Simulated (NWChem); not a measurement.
Run report: ZnH2O, energy and gradient calculation

- system: ZnH2O, SMILES [OH][ZnH]
- method: HF/aug-cc-pVDZ, RHF (NWChem 7.3.0)

The run did not end well. The geometry comes from this level: PBE0-D4/def2-TZVP.

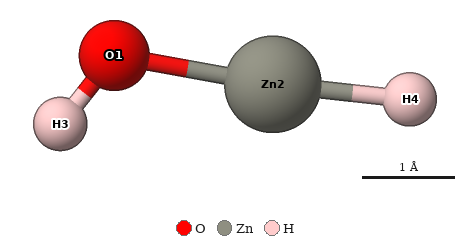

**Figure 1.** The structure as given in the input (ball-and-stick view, seen on its broad side; atoms are numbered from 1 in the order of the input). Sticks mark near contacts. Bond lengths as drawn: H–O 0.96 Å, H–Zn 1.51 Å and O–Zn 1.77 Å.

Input file:
```
START geom
TITLE "H2OZn"
memory total 2200 mb
GEOMETRY units angstroms noautosym nocenter noautoz
O      0.383200    -0.976300     0.546000
Zn     0.072800     0.593300    -0.221100
H     -0.305200    -1.640400     0.498600
H     -0.095300     1.963200    -0.843900
END
BASIS "ao basis" spherical bse
* library aug-cc-pVDZ
END
SCF
thresh 1e-08
maxiter 80
print medium
END
TASK scf gradient
```

Run on 1 thread of Intel Xeon (Granite Rapids), 16 GiB of memory available, shared host.

Launched with:
```bash
nwchem geom.nw > geom.out
```

Output:
```
Northwest Computational Chemistry Package (NWChem) 7.3.0
             --------------------------------------------------------

           Job information
           ---------------

    nwchem branch   = 7.3.0
    use scalapack   = T
    input           = geom.nw
    prefix          = geom.
    data base       = ./geom.db
    status          = startup
    nproc           =        1

           Memory information
           ------------------

    heap     =     72089600 doubles =      550.0 Mbytes
    stack    =     72089597 doubles =      550.0 Mbytes
    global   =    144179200 doubles =     1100.0 Mbytes (distinct from heap & stack)
    total    =    288358397 doubles =     2200.0 Mbytes
    verify   = yes
    hardfail = no

           Directory information
           ---------------------

  0 permanent = .
  0 scratch   = .

                                NWChem Input Module
                                -------------------

                                       H2OZn
                                       -----

 Scaling coordinates for geometry "geometry" by  1.889725989
 (inverse scale =  0.529177249)

                             Geometry "geometry" -> ""
                             -------------------------

 Output coordinates in angstroms (scale by  1.889725989 to convert to a.u.)

  No.       Tag          Charge          X              Y              Z
 ---- ---------------- ---------- -------------- -------------- --------------
    1 O                    8.0000     0.38320000    -0.97630000     0.54600000
    2 Zn                  30.0000     0.07280000     0.59330000    -0.22110000
    3 H                    1.0000    -0.30520000    -1.64040000     0.49860000
    4 H                    1.0000    -0.09530000     1.96320000    -0.84390000

      Atomic Mass
      -----------

      O                 15.994910
      Zn                63.929100
      H                  1.007825

 Effective nuclear repulsion energy (a.u.)      94.5845813700

            Nuclear Dipole moment (a.u.)
            ----------------------------
        X                 Y               Z
 ---------------- ---------------- ----------------
     9.1634702912    19.4857205586    -4.9327517480

            XYZ format geometry
            -------------------
     4
 geometry
 O                     0.38320000    -0.97630000     0.54600000
 Zn                    0.07280000     0.59330000    -0.22110000
 H                    -0.30520000    -1.64040000     0.49860000
 H                    -0.09530000     1.96320000    -0.84390000

 ==============================================================================
                                internuclear distances
 ------------------------------------------------------------------------------
       center one      |      center two      | atomic units |  angstroms
 ------------------------------------------------------------------------------
    2 Zn               |   1 O                |     3.35310  |     1.77438
    3 H                |   1 O                |     1.80977  |     0.95769
    4 H                |   2 Zn               |     2.86140  |     1.51419
 ------------------------------------------------------------------------------
                         number of included internuclear distances:          3
 ==============================================================================

 ==============================================================================
                                 internuclear angles
 ------------------------------------------------------------------------------
        center 1       |       center 2       |       center 3       |  degrees
 ------------------------------------------------------------------------------
    2 Zn               |   1 O                |   3 H                |   117.79
    1 O                |   2 Zn               |   4 H                |   175.98
 ------------------------------------------------------------------------------
                            number of included internuclear angles:          2
 ==============================================================================

 Summary of "ao basis" -> "" (spherical)
 ------------------------------------------------------------------------------
       Tag                 Description            Shells   Functions and Types
 ---------------- ------------------------------  ------  ---------------------
 *                        aug-cc-pVDZ                 on all atoms

                      Basis "ao basis" -> "ao basis" (spherical)
                      -----
  [basis functions not shown]

 Summary of "ao basis" -> "ao basis" (spherical)
 ------------------------------------------------------------------------------
       Tag                 Description            Shells   Functions and Types
 ---------------- ------------------------------  ------  ---------------------
 O                        aug-cc-pVDZ                9       23   4s3p2d
 Zn                       aug-cc-pVDZ               19       59   7s6p4d2f
 H                        aug-cc-pVDZ                5        9   3s2p

                                 NWChem SCF Module
                                 -----------------

                                       H2OZn

  ao basis        = "ao basis"
  functions       =   100
  atoms           =     4
  closed shells   =    20
  open shells     =     0
  charge          =   0.00
  wavefunction    = RHF
  input vectors   = atomic
  output vectors  = ./geom.movecs
  use symmetry    = F
  symmetry adapt  = F

 Summary of "ao basis" -> "ao basis" (spherical)
 ------------------------------------------------------------------------------
       Tag                 Description            Shells   Functions and Types
 ---------------- ------------------------------  ------  ---------------------
 O                        aug-cc-pVDZ                9       23   4s3p2d
 Zn                       aug-cc-pVDZ               19       59   7s6p4d2f
 H                        aug-cc-pVDZ                5        9   3s2p

 Forming initial guess at       0.5s

      Superposition of Atomic Density Guess
      -------------------------------------

 Sum of atomic energies:       -1853.61222105

      Non-variational initial energy
      ------------------------------

 Total energy =   -1853.891682
 1-e energy   =   -2776.407814
 2-e energy   =     827.931551
 HOMO         =      -0.420432
 LUMO         =      -0.018645

 Starting SCF solution at      50.5s

 ----------------------------------------------
         Quadratically convergent ROHF

 Convergence threshold     :          1.000E-08
 Maximum no. of iterations :           80
 Final Fock-matrix accuracy:          1.000E-10
 ----------------------------------------------

              iter       energy          gnorm     gmax       time
             ----- ------------------- --------- --------- --------
                 1    -1853.8003997194  1.19D+00  3.53D-01     73.9
                 2    -1853.8769958917  2.68D-01  4.76D-02    122.0
                 3    -1853.8857435632  1.16D-02  2.49D-03    212.7
```

Outcome:

- outcome: stopped at the time limit
- basis functions: 100
- wall time: 3.9 min
- peak memory: 0.14 GiB

The run was cut off by its time limit, so the output is incomplete.
